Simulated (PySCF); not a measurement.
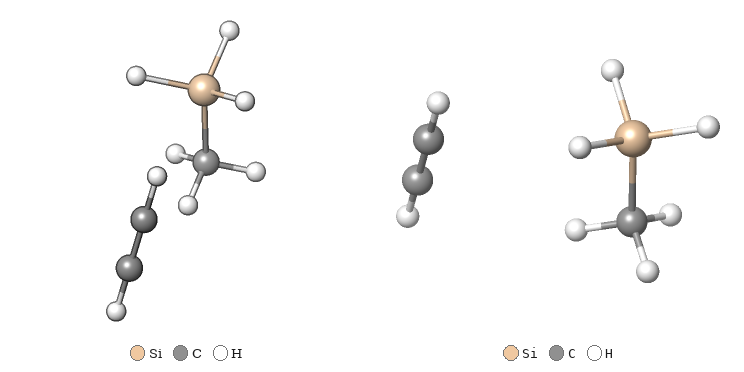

Both panels show the same species.

The computed structure is the end point of a PBE0-D4/def2-TZVP optimisation. No frequency run is at hand to confirm it as a minimum.

Identify the structure.

Formula C₃H₈Si. Judged by distances it falls into 2 fragments: CH6Si, C2H2. Coordination: 1 Si tetrahedral; 1 C tetrahedral; 2 C linear.

Run time: the PBE0-D4/def2-TZVP run behind this (12 atoms in its input) took 8.2 min of wall time on 4 threads of Arm Neoverse V2. The host was shared, so the time is rough.
